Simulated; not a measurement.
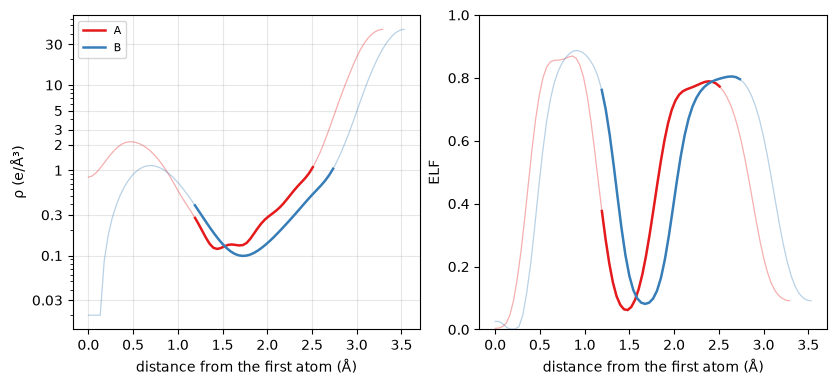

Figure 1: Cs3RbSe2. Valence pseudo-density and ELF along straight lines between neighbouring atoms. Thin, pale parts lie inside the atomic spheres.

Space group P4/mmm; a cell that goes back to a database of computed crystals (as listed there, or changed since), not necessarily the ambient phase; started from the Mg3HgAu2-123 prototype, which need not be the ambient phase.

Level of theory: DFT, r2SCAN+rVV10, plane waves, PAW.

Core electrons are frozen (PAW), and the valence fields are smoothed inside the atomic spheres.

Input file:

```
crystal:
  lattice:
    - [4.8224010236, 0.0, 0.0]
    - [0.0, 4.8224010236, 0.0]
    - [0.0, 0.0, 12.0224415142]
  atoms:
    - { symbol: Cs, position: [0.5, 0.5, 0.197904454] }
    - { symbol: Cs, position: [0.5, 0.5, 0.5] }
    - { symbol: Cs, position: [0.5, 0.5, 0.802095546] }
    - { symbol: Rb, position: [0.0, 0.0, 0.0] }
    - { symbol: Se, position: [0.0, 0.0, 0.2736477208] }
    - { symbol: Se, position: [0.0, 0.0, 0.7263522792] }
kpoints:
  mp_grid: { grid: [6, 6, 4] }
  band_path:
    path:
      - [0.0, 0.0, 0.0]
      - [0.0, 0.5, 0.0]
      - [0.5, 0.5, 0.0]
      - [0.0, 0.0, 0.5]
      - [0.0, 0.5, 0.5]
      - [0.5, 0.5, 0.5]
    npoints: 1
hamiltonian:
  xc: r2scan
  dispersion: rvv10
scf:
  occupations: { method: fermi_dirac, width: 0.03 }
  n_extra_bands: 5
output:
  forces: true
  stress: true
  eigenvalues: true
  write_density: true
  write_potential: true
  elf: true
  volumetric_format: npy
```

Run with:

```sh
dft run input.yaml --threads 2 --pin off --max-ram 2211MiB --backend cpu --events-out ev --progress --plain --runs-dir out
```

Below, planes, directions and counts refer to the conventional cell (a = 4.82 Å, b = 4.82 Å, c = 12.02 Å, α = 90.00°, β = 90.00°, γ = 90.00°).

Which curve belongs to which contact (Cs–Se and Rb–Se)? The first atom named is at distance zero.

Answer. Curve A: Rb–Se (3.29 Å): ρ is about 0.13 e/Å³ halfway, with its minimum of 0.12 e/Å³ about 1.4 Å from Rb; the ELF is about 0.20 at the midpoint and 0.05 at its lowest between the atoms (no shared electron pair shows on this line). Curve B: Cs–Se (3.53 Å): ρ is about 0.1 e/Å³ halfway; the ELF is about 0.10 at the midpoint: no localised pair shows between them.

Time and hardware: the r2SCAN+rVV10 single point behind this (6 atoms in its input) took 45 s of wall time on 2 threads of Arm Neoverse V2, with a peak memory of 1.4 GiB. The host was shared, and the program was a development build.
